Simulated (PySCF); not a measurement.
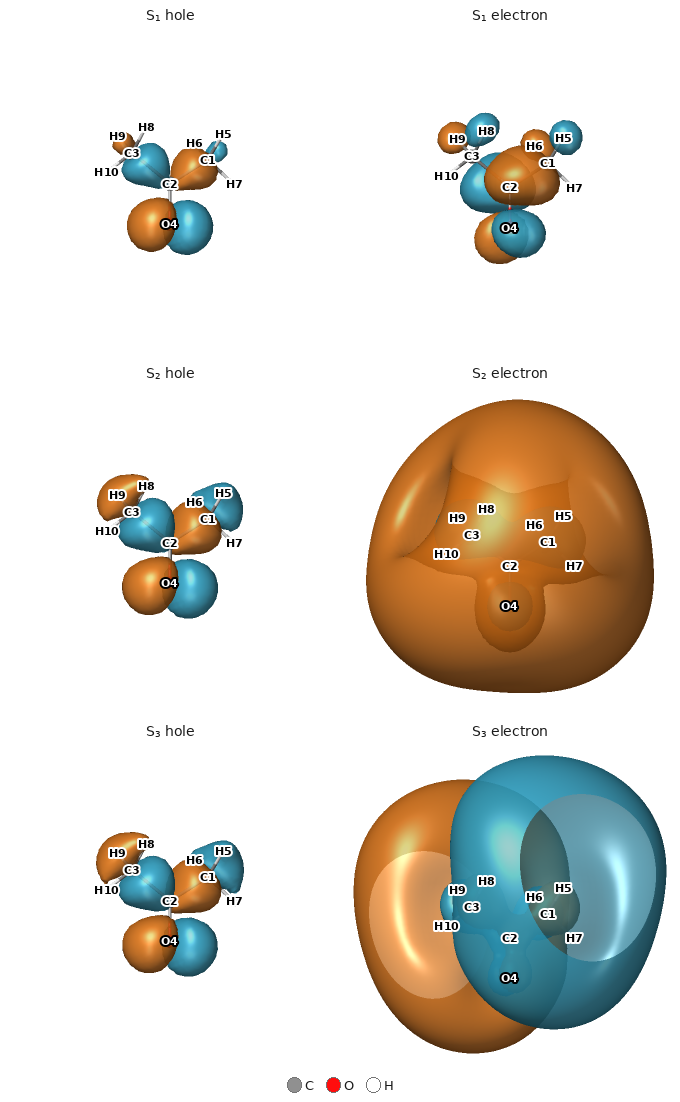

*C3H6O, SMILES `CC(C)=O`. Leading natural transition orbitals (CIS singlet states).*

Computed with PySCF, HF/aug-cc-pVDZ, geometry: GFN2-xTB. No frequency check shows the geometry to be a minimum.

Cartesian coordinates (Å):

```
C1       1.2678    0.6204   -0.0001
C2       0.0001   -0.1982    0.0000
C3      -1.2686    0.6190    0.0002
O4       0.0011   -1.4017   -0.0001
H5       1.2941    1.2590    0.8800
H6       1.2932    1.2597   -0.8802
H7       2.1366   -0.0322    0.0006
H8      -1.2961    1.2569    0.8803
H9      -1.2956    1.2576   -0.8799
H10     -2.1367   -0.0346   -0.0006
```

> Give the energy and character of each state.

By state:
- S₁: 5.29 eV (235 nm), f = 0.000 (dark), n → π*; the leading pair carries 100 %; hole on O4 (64 %), C2 (13 %) and C1 and C3 (9 % each), electron on C2 (44 %), O4 (33 %) and C1 and C3 (7 % each); their centroids lie 0.5 Å apart.
- S₂: 8.21 eV (151 nm), f = 0.038, σ or n → diffuse (Rydberg-like) orbital; the leading pair carries 99 %; hole on O4 (51 %), C2 (16 %) and C1 and C3 (13 % each), electron on C2 (22 %), C1 and C3 (21 % each) and O4 (10 %) (atom shares of so diffuse an orbital are rough); their centroids lie 0.8 Å apart.
- S₃: 9.16 eV (135 nm), f = 0.000 (dark), σ or n → diffuse (Rydberg-like) orbital; the leading pair carries 98 %; hole on O4 (49 %), C2 (16 %) and C1 and C3 (13 % each), electron on C1 and C3 (25 % each) and C2 (24 %) (atom shares of so diffuse an orbital are rough); their centroids lie 1.4 Å apart; S₄ lies within 0.1 eV of it.

Time and hardware: the PySCF run behind this (10 atoms in its input) took 55 s on one thread of Intel Xeon Platinum 8259CL (Skylake/Cascade Lake). The host was shared with other jobs, which can slow a run.
